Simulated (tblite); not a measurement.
Geometry relaxation of C4H16Si4 (part 3 of 4)

Continued. System: C4H16Si4. Method: GFN2-xTB geometry optimisation, gas phase (tblite 0.8.0). It belongs to a series of runs on one base structure; here: H on Si replaced by nPr.

Geometry of the input (Å):
```
C  -3.7058  -0.3547  -0.1092
C  -2.2228  -0.4807  -0.3745
C  -1.5668  0.7753  0.2158
Si 0.2456  0.8129  -0.0101
C  1.2447  0.2311  1.4342
Si 3.0364  0.2638  0.9325
Si 3.1454  -0.3970  -1.2188
Si 0.9508  -0.6179  -1.5987
H  -3.8481  0.2299  0.8103
H  -4.2086  0.2259  -0.9208
H  -4.2282  -1.3442  -0.0730
H  -1.9052  -1.3691  0.2353
H  -1.9776  -0.5897  -1.4221
H  -1.9396  0.9201  1.2409
H  -1.9935  1.6153  -0.3993
H  0.7140  2.1445  -0.4050
H  1.0318  -0.7869  1.7909
H  1.1298  0.9100  2.2845
H  3.7631  -0.7182  1.7287
H  3.6324  1.6112  1.0996
H  3.7063  0.7309  -1.9761
H  3.8747  -1.6333  -1.3884
H  0.5557  -0.1666  -2.9202
H  0.5536  -1.9930  -1.2822
```

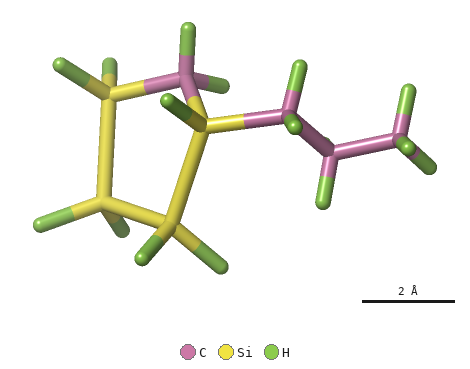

The geometry at step 118 of the log (stick view, seen at a tilt).

Trajectory as extended XYZ, continued:
```
24
Properties=species:S:1:pos:R:3:forces:R:3 step=90 energy=-641.72632
C    -3.7656   -0.5726    0.1739    0.0300  -0.0030  -0.0100
C    -2.2771   -0.5390   -0.1693   -0.0140  -0.0250   0.0000
C    -1.6678    0.8334    0.0964   -0.0290   0.0110  -0.0150
Si    0.2085    0.9817   -0.2549   -0.0290   0.0260   0.0110
C     1.2059    0.4364    1.2923   -0.0590   0.0060  -0.0150
Si    3.0846    0.2007    1.0168   -0.0080   0.0420  -0.0030
Si    3.2630   -0.7332   -1.1023   -0.0210  -0.0180  -0.0480
Si    1.1530   -0.2532   -1.9904   -0.0110   0.0030  -0.1010
H    -3.9157   -0.3574    1.2292    0.0010   0.0240   0.0400
H    -4.3095    0.1734   -0.4046    0.0380  -0.0320   0.0020
H    -4.1960   -1.5508   -0.0345    0.0410   0.0150  -0.0290
H    -1.7561   -1.2959    0.4237   -0.0100   0.0030  -0.0280
H    -2.1477   -0.7926   -1.2251    0.0240  -0.0200   0.0340
H    -1.8670    1.1086    1.1349    0.0090   0.0030   0.0000
H    -2.1982    1.5621   -0.5192    0.0040   0.0350  -0.0030
H     0.4368    2.4349   -0.4303    0.0210  -0.0320   0.0260
H     0.7917   -0.5076    1.6517   -0.0010  -0.0200   0.0030
H     1.0468    1.1502    2.0994   -0.0010  -0.0030   0.0140
H     3.6261   -0.5667    2.1458    0.0010  -0.0190   0.0240
H     3.6862    1.5377    1.1253    0.0390  -0.0130  -0.0130
H     4.3713   -0.1443   -1.8695   -0.0190   0.0100   0.0080
H     3.6141   -2.1629   -1.0998   -0.0300   0.0200   0.0330
H     1.2292    0.5215   -3.2429   -0.0230  -0.0620   0.0580
H     0.3720   -1.4445   -2.3721    0.0450   0.0490   0.0110
24
Properties=species:S:1:pos:R:3:forces:R:3 step=96 energy=-641.73167
C    -3.7366   -0.5928    0.1978    0.0260  -0.0210  -0.0120
C    -2.2576   -0.5427   -0.1785    0.0120   0.0160   0.0070
C    -1.6681    0.8406    0.0741    0.0090   0.0080   0.0070
Si    0.2064    1.0116   -0.2662    0.0080  -0.0340   0.0260
C     1.1860    0.4459    1.2854    0.0120  -0.0130   0.0040
Si    3.0679    0.2036    1.0201   -0.0290  -0.0170  -0.0080
Si    3.2340   -0.7509   -1.0938    0.0170   0.0090   0.0030
Si    1.1546   -0.2092   -2.0122    0.0060  -0.0230   0.0260
H    -3.8678   -0.3504    1.2519    0.0060  -0.0250  -0.0330
H    -4.3096    0.1240   -0.3876    0.0380   0.0110  -0.0110
H    -4.1471   -1.5838    0.0175   -0.0050  -0.0200   0.0120
H    -1.7176   -1.2934    0.4055    0.0090   0.0310  -0.0010
H    -2.1374   -0.7988   -1.2344   -0.0230  -0.0160   0.0170
H    -1.8664    1.1119    1.1139   -0.0140   0.0470  -0.0140
H    -2.2069    1.5609   -0.5453   -0.0050   0.0040   0.0320
H     0.4432    2.4653   -0.3960    0.0020   0.0060  -0.0100
H     0.7741   -0.5052    1.6306   -0.0150   0.0080  -0.0090
H     1.0173    1.1499    2.1004    0.0160  -0.0210  -0.0080
H     3.6022   -0.5702    2.1531   -0.0220   0.0400  -0.0190
H     3.6916    1.5319    1.1025    0.0180  -0.0120   0.0190
H     4.3800   -0.2156   -1.8470   -0.0390  -0.0160   0.0100
H     3.5208   -2.1939   -1.0492   -0.0160   0.0200  -0.0020
H     1.2576    0.5663   -3.2539   -0.0100   0.0160  -0.0330
H     0.3677   -1.3855   -2.4144   -0.0010   0.0040  -0.0010
24
Properties=species:S:1:pos:R:3:forces:R:3 step=101 energy=-641.73419
C    -3.7145   -0.6106    0.2080   -0.0090   0.0030   0.0090
C    -2.2418   -0.5420   -0.1820    0.0080   0.0010   0.0140
C    -1.6688    0.8501    0.0635   -0.0030   0.0050   0.0020
Si    0.2056    1.0285   -0.2695    0.0000   0.0110  -0.0320
C     1.1759    0.4471    1.2795    0.0000  -0.0050   0.0010
Si    3.0560    0.2026    1.0200    0.0100  -0.0010   0.0040
Si    3.2197   -0.7610   -1.0867   -0.0140  -0.0010  -0.0080
Si    1.1584   -0.1833   -2.0218   -0.0210   0.0020  -0.0090
H    -3.8384   -0.3533    1.2584   -0.0090  -0.0120   0.0070
H    -4.2960    0.0940   -0.3833   -0.0070  -0.0090  -0.0090
H    -4.1168   -1.6094    0.0507    0.0110   0.0030  -0.0190
H    -1.6858   -1.2825    0.3978    0.0290   0.0080   0.0230
H    -2.1354   -0.8060   -1.2370    0.0240   0.0240   0.0010
H    -1.8706    1.1293    1.1006   -0.0080   0.0010   0.0030
H    -2.2165    1.5648   -0.5537    0.0090  -0.0070  -0.0190
H     0.4400    2.4851   -0.3770    0.0040  -0.0040  -0.0190
H     0.7566   -0.5050    1.6109   -0.0020  -0.0090   0.0110
H     1.0062    1.1436    2.0995    0.0090  -0.0080   0.0160
H     3.5862   -0.5605    2.1589   -0.0120  -0.0030   0.0110
H     3.6955    1.5233    1.1044   -0.0040   0.0030   0.0030
H     4.3824   -0.2669   -1.8372   -0.0060   0.0020  -0.0050
H     3.4604   -2.2106   -1.0274   -0.0040  -0.0030  -0.0040
H     1.2703    0.5899   -3.2671    0.0000   0.0100   0.0160
H     0.3598   -1.3474   -2.4353   -0.0050  -0.0100   0.0040
24
Properties=species:S:1:pos:R:3:forces:R:3 step=107 energy=-641.73644
C    -3.6978   -0.6233    0.2143    0.0150  -0.0070  -0.0130
C    -2.2236   -0.5399   -0.1684    0.0090   0.0170  -0.0090
C    -1.6700    0.8615    0.0622    0.0030   0.0190  -0.0050
Si    0.2024    1.0433   -0.2795    0.0060   0.0240   0.0580
C     1.1665    0.4454    1.2699    0.0090   0.0110   0.0060
Si    3.0480    0.2006    1.0184    0.0060   0.0060   0.0000
Si    3.2041   -0.7654   -1.0882   -0.0170  -0.0010   0.0220
Si    1.1540   -0.1652   -2.0325   -0.0110  -0.0220   0.0130
H    -3.8305   -0.3772    1.2662   -0.0110  -0.0050  -0.0040
H    -4.2797    0.0805   -0.3778   -0.0040   0.0040   0.0110
H    -4.0926   -1.6219    0.0421    0.0130  -0.0260  -0.0010
H    -1.6528   -1.2628    0.4205   -0.0250  -0.0050  -0.0050
H    -2.1094   -0.8054   -1.2226    0.0180  -0.0200   0.0190
H    -1.8795    1.1497    1.0951    0.0170   0.0160   0.0020
H    -2.2232    1.5612   -0.5665   -0.0010   0.0070  -0.0170
H     0.4366    2.5000   -0.3866    0.0080  -0.0100  -0.0080
H     0.7434   -0.5090    1.5927    0.0120   0.0070  -0.0160
H     1.0011    1.1303    2.1007   -0.0190   0.0150  -0.0080
H     3.5610   -0.5587    2.1671    0.0040  -0.0200   0.0080
H     3.7003    1.5163    1.1099   -0.0300  -0.0140  -0.0070
H     4.3803   -0.3009   -1.8337    0.0120   0.0110  -0.0180
H     3.4136   -2.2185   -1.0155    0.0030  -0.0190  -0.0100
H     1.2822    0.6102   -3.2739   -0.0140   0.0020   0.0020
H     0.3539   -1.3312   -2.4394   -0.0040   0.0090  -0.0190
24
Properties=species:S:1:pos:R:3:forces:R:3 step=113 energy=-641.73920
C    -3.6723   -0.6452    0.2193    0.0060   0.0040  -0.0050
C    -2.1996   -0.5285   -0.1617   -0.0010  -0.0120   0.0080
C    -1.6690    0.8844    0.0541    0.0030  -0.0130  -0.0020
Si    0.2050    1.0665   -0.2734   -0.0040  -0.0260  -0.0180
C     1.1608    0.4492    1.2712   -0.0190   0.0080  -0.0090
Si    3.0406    0.1920    1.0222   -0.0300  -0.0090   0.0080
Si    3.1779   -0.7784   -1.0843    0.0230  -0.0100  -0.0120
Si    1.1371   -0.1497   -2.0339    0.0260   0.0140   0.0160
H    -3.8190   -0.3955    1.2688    0.0280  -0.0090   0.0010
H    -4.2713    0.0411   -0.3758   -0.0090  -0.0080  -0.0190
H    -4.0389   -1.6566    0.0545    0.0090   0.0070  -0.0120
H    -1.6175   -1.2385    0.4311   -0.0040   0.0020   0.0330
H    -2.0746   -0.8034   -1.2120   -0.0100  -0.0060  -0.0010
H    -1.8854    1.1862    1.0818   -0.0170   0.0150  -0.0200
H    -2.2238    1.5655   -0.5939    0.0080   0.0100   0.0190
H     0.4490    2.5182   -0.3913    0.0130   0.0240   0.0100
H     0.7341   -0.5106    1.5731   -0.0020   0.0170   0.0090
H     0.9886    1.1230    2.1099    0.0040  -0.0030  -0.0040
H     3.5369   -0.5612    2.1832    0.0180  -0.0170  -0.0130
H     3.6902    1.5065    1.1087    0.0070   0.0190  -0.0050
H     4.3659   -0.3418   -1.8336   -0.0260  -0.0010   0.0140
H     3.3571   -2.2363   -1.0071    0.0060  -0.0060  -0.0070
H     1.2798    0.6369   -3.2676   -0.0050   0.0010   0.0110
H     0.3366   -1.3041   -2.4684   -0.0220  -0.0010  -0.0030
24
Properties=species:S:1:pos:R:3:forces:R:3 step=118 energy=-641.74050
C    -3.6561   -0.6564    0.2223   -0.0060  -0.0090   0.0070
C    -2.1846   -0.5277   -0.1553   -0.0050   0.0070  -0.0020
C    -1.6680    0.8923    0.0483   -0.0030   0.0100  -0.0030
Si    0.2045    1.0808   -0.2783    0.0050   0.0090  -0.0110
C     1.1518    0.4549    1.2664    0.0080  -0.0060   0.0090
Si    3.0301    0.1887    1.0246    0.0140  -0.0030  -0.0090
Si    3.1673   -0.7903   -1.0803   -0.0090  -0.0020   0.0170
Si    1.1377   -0.1365   -2.0351   -0.0050  -0.0140  -0.0140
H    -3.7987   -0.4122    1.2734   -0.0160   0.0060  -0.0010
H    -4.2647    0.0228   -0.3721    0.0140  -0.0060   0.0030
H    -4.0104   -1.6716    0.0555   -0.0050  -0.0020  -0.0040
H    -1.6011   -1.2268    0.4503    0.0040   0.0200  -0.0050
H    -2.0553   -0.8110   -1.2027    0.0120  -0.0120   0.0080
H    -1.8931    1.2074    1.0698    0.0020  -0.0130   0.0090
H    -2.2244    1.5658   -0.6055   -0.0070  -0.0070  -0.0220
H     0.4528    2.5337   -0.3922    0.0000  -0.0050   0.0160
H     0.7233   -0.5058    1.5600   -0.0240  -0.0030   0.0150
H     0.9781    1.1216    2.1098    0.0020   0.0150   0.0030
H     3.5266   -0.5700    2.1833    0.0050   0.0030  -0.0230
H     3.6824    1.5038    1.1073    0.0020  -0.0100  -0.0020
H     4.3602   -0.3707   -1.8282   -0.0010   0.0030   0.0020
H     3.3201   -2.2513   -1.0021    0.0130  -0.0030  -0.0050
H     1.2861    0.6575   -3.2629    0.0050   0.0030   0.0030
H     0.3238   -1.2792   -2.4818   -0.0010   0.0180   0.0080
24
Properties=species:S:1:pos:R:3:forces:R:3 step=124 energy=-641.74167
C    -3.6463   -0.6695    0.2267    0.0100   0.0090  -0.0090
C    -2.1762   -0.5229   -0.1499    0.0220  -0.0030   0.0040
C    -1.6712    0.9034    0.0406   -0.0020  -0.0060  -0.0110
Si    0.2043    1.0885   -0.2810   -0.0060   0.0180   0.0250
C     1.1447    0.4575    1.2685   -0.0040   0.0040  -0.0010
Si    3.0223    0.1828    1.0233   -0.0080   0.0130   0.0050
Si    3.1568   -0.8057   -1.0743   -0.0090  -0.0200  -0.0240
Si    1.1378   -0.1300   -2.0376   -0.0140   0.0050   0.0040
H    -3.7948   -0.4247    1.2768   -0.0130  -0.0010  -0.0050
H    -4.2605    0.0006   -0.3711   -0.0070   0.0110  -0.0040
H    -3.9870   -1.6890    0.0584   -0.0040  -0.0040   0.0110
H    -1.5842   -1.2055    0.4645    0.0080  -0.0170   0.0090
H    -2.0396   -0.8180   -1.1931    0.0010  -0.0030   0.0000
H    -1.9017    1.2231    1.0598    0.0030   0.0090  -0.0180
H    -2.2281    1.5664   -0.6244    0.0030  -0.0090   0.0080
H     0.4612    2.5413   -0.3866   -0.0090  -0.0160   0.0120
H     0.7056   -0.4983    1.5652    0.0060   0.0140   0.0070
H     0.9760    1.1294    2.1095    0.0050   0.0020  -0.0120
H     3.5254   -0.5754    2.1772    0.0060  -0.0100   0.0080
H     3.6814    1.4957    1.0991   -0.0080  -0.0190  -0.0040
H     4.3515   -0.3904   -1.8215    0.0030   0.0040  -0.0020
H     3.3064   -2.2684   -1.0014    0.0000   0.0180   0.0010
H     1.2980    0.6808   -3.2525    0.0140   0.0000  -0.0080
H     0.3066   -1.2522   -2.5017    0.0030   0.0020   0.0050
24
Properties=species:S:1:pos:R:3:forces:R:3 step=130 energy=-641.74258
C    -3.6377   -0.6742    0.2266   -0.0080  -0.0050  -0.0080
C    -2.1646   -0.5260   -0.1405   -0.0190  -0.0100   0.0060
C    -1.6699    0.9053    0.0339   -0.0040  -0.0050   0.0100
Si    0.2041    1.0964   -0.2806    0.0050  -0.0200   0.0020
C     1.1399    0.4621    1.2693   -0.0020   0.0020   0.0020
Si    3.0150    0.1760    1.0218    0.0000  -0.0140  -0.0110
Si    3.1456   -0.8131   -1.0779    0.0090   0.0300  -0.0050
Si    1.1314   -0.1214   -2.0403    0.0200   0.0150   0.0010
H    -3.7976   -0.4370    1.2770    0.0120   0.0100  -0.0070
H    -4.2485    0.0007   -0.3710    0.0130  -0.0170   0.0000
H    -3.9775   -1.6933    0.0509   -0.0010   0.0120   0.0020
H    -1.5722   -1.1983    0.4858   -0.0090  -0.0050   0.0030
H    -2.0211   -0.8340   -1.1791    0.0040   0.0010   0.0040
H    -1.9035    1.2367    1.0481   -0.0110   0.0050   0.0080
H    -2.2300    1.5575   -0.6379    0.0010  -0.0040  -0.0160
H     0.4606    2.5468   -0.3771   -0.0030   0.0290   0.0010
H     0.6940   -0.4882    1.5720    0.0050   0.0080   0.0070
H     0.9757    1.1412    2.1050    0.0110   0.0000   0.0050
H     3.5240   -0.5863    2.1708   -0.0080  -0.0050   0.0100
H     3.6753    1.4868    1.0982    0.0070   0.0000  -0.0040
H     4.3454   -0.3980   -1.8192   -0.0150  -0.0020   0.0020
H     3.2969   -2.2735   -1.0013   -0.0040  -0.0120  -0.0050
H     1.3071    0.6912   -3.2526    0.0030  -0.0080   0.0010
H     0.2958   -1.2375   -2.5073   -0.0090  -0.0070  -0.0080
24
Properties=species:S:1:pos:R:3:forces:R:3 step=135 energy=-641.74338
C    -3.6303   -0.6821    0.2266    0.0040   0.0020   0.0070
C    -2.1575   -0.5281   -0.1359    0.0090   0.0020  -0.0060
C    -1.6721    0.9082    0.0297    0.0030  -0.0040  -0.0040
Si    0.2037    1.1065   -0.2751   -0.0020   0.0100  -0.0050
C     1.1371    0.4666    1.2739    0.0130   0.0010   0.0010
Si    3.0091    0.1649    1.0194    0.0100   0.0030   0.0160
Si    3.1357   -0.8174   -1.0810    0.0040  -0.0280   0.0100
Si    1.1282   -0.1098   -2.0397   -0.0080  -0.0080  -0.0040
H    -3.7913   -0.4320    1.2735   -0.0140   0.0070   0.0000
H    -4.2425   -0.0194   -0.3815   -0.0040   0.0070  -0.0050
H    -3.9643   -1.7045    0.0622    0.0020  -0.0060   0.0070
H    -1.5638   -1.1950    0.4953   -0.0090   0.0100   0.0040
H    -2.0088   -0.8396   -1.1726    0.0070  -0.0080   0.0000
H    -1.9154    1.2514    1.0381   -0.0110  -0.0110  -0.0080
H    -2.2299    1.5490   -0.6560    0.0080  -0.0080   0.0060
H     0.4580    2.5609   -0.3628   -0.0110  -0.0220  -0.0010
H     0.6856   -0.4788    1.5825   -0.0050  -0.0010   0.0000
H     0.9831    1.1490    2.1088    0.0090   0.0040   0.0020
H     3.5205   -0.5946    2.1695   -0.0150  -0.0040   0.0030
H     3.6751    1.4729    1.0887    0.0130   0.0090   0.0020
H     4.3375   -0.4082   -1.8189    0.0090   0.0100  -0.0120
H     3.2831   -2.2797   -1.0060   -0.0110   0.0090  -0.0080
H     1.3237    0.6988   -3.2508   -0.0100   0.0060  -0.0070
H     0.2837   -1.2191   -2.5134    0.0100   0.0190   0.0020
24
Properties=species:S:1:pos:R:3:forces:R:3 step=141 energy=-641.74447
C    -3.6152   -0.6937    0.2284   -0.0130   0.0010  -0.0150
C    -2.1405   -0.5332   -0.1230   -0.0070  -0.0060   0.0070
C    -1.6718    0.9100    0.0194   -0.0010   0.0030  -0.0050
Si    0.2042    1.1191   -0.2723    0.0040   0.0010   0.0090
C     1.1367    0.4756    1.2770   -0.0050   0.0070  -0.0010
Si    3.0048    0.1502    1.0218   -0.0020   0.0220  -0.0050
Si    3.1214   -0.8304   -1.0812   -0.0080   0.0220  -0.0130
Si    1.1255   -0.0894   -2.0448    0.0160   0.0080   0.0040
H    -3.7908   -0.4342    1.2710    0.0040   0.0050  -0.0120
H    -4.2247   -0.0403   -0.3931   -0.0080  -0.0120   0.0000
H    -3.9392   -1.7206    0.0707   -0.0070   0.0040   0.0070
H    -1.5485   -1.1801    0.5287    0.0090  -0.0110   0.0100
H    -1.9765   -0.8639   -1.1516   -0.0050  -0.0100   0.0090
H    -1.9363    1.2713    1.0156    0.0130  -0.0050   0.0080
H    -2.2266    1.5297   -0.6868   -0.0010   0.0090  -0.0120
H     0.4457    2.5749   -0.3459    0.0020   0.0000  -0.0110
H     0.6703   -0.4591    1.5962    0.0130   0.0050  -0.0040
H     0.9992    1.1679    2.1068   -0.0070   0.0010  -0.0020
H     3.4991   -0.6133    2.1764    0.0020   0.0000   0.0000
H     3.6794    1.4563    1.0854    0.0110  -0.0290   0.0080
H     4.3241   -0.4259   -1.8233   -0.0060  -0.0100   0.0090
H     3.2466   -2.2937   -1.0146    0.0000  -0.0090  -0.0060
H     1.3362    0.7209   -3.2533   -0.0070   0.0100   0.0140
H     0.2652   -1.1785   -2.5330    0.0010  -0.0060   0.0000
```

Time and hardware: the GFN2-xTB geometry optimisation behind this (24 atoms in its input) took 2.7 s on one thread of Arm Neoverse V1, with a peak memory of 0.18 GiB. The host was shared, so the time is rough.
